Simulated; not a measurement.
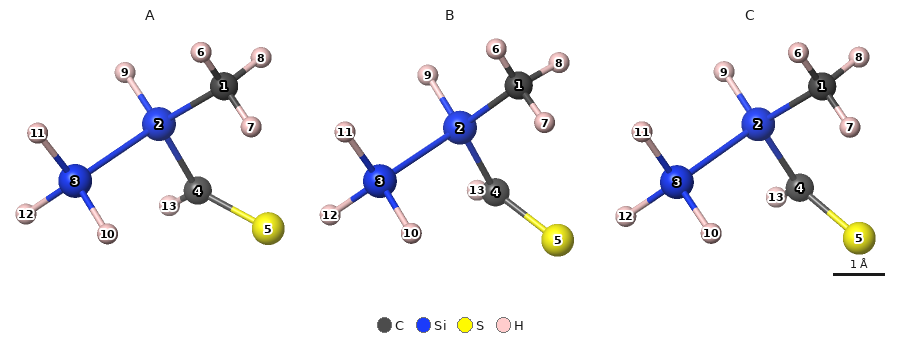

3 geometries from one relaxation of C₂H₈SSi₂ (coarse preliminary run), in shuffled order. Style: ball-and-stick. Shown from a free direction.

The start comes from a force field.

Theory: RKS PBE-D4/def2-SVP. Settings: force threshold 0.03 eV/Å; at most 200 steps.

Put them in the order of the run, from the start to the converged end.

Answer. B, C, A. They are steps 0, 2, 7, at +9.10 kcal/mol, +0.98 kcal/mol relative to the last. The energy falls by 9.10 kcal/mol in 6 accepted moves (7 points after the start). The largest force component goes from 3.8 to 0.01 eV/Å. The line search rejected the trial step at point 5 of the run, counted from 0. The largest move after the best rigid fit is that of H13, 0.42 Å. Largest moves by element: H 0.42 Å, S 0.32 Å, C 0.11 Å, Si 0.09 Å. Among the contacts that change: C1–H6 1.023 → 1.108 Å, Si2–Si3 2.285 → 2.363 Å, C4–H13 1.176 → 1.115 Å, Si2–H9 1.452 → 1.510 Å. Bond angles that change, for instance: C1–Si2–C4 117.4° → 110.7°, C1–Si2–H9 106.8° → 112.6°, C1–Si2–Si3 108.0° → 111.7°. Cost: 11 s on 4 threads of Arm Neoverse V2 (shared host).
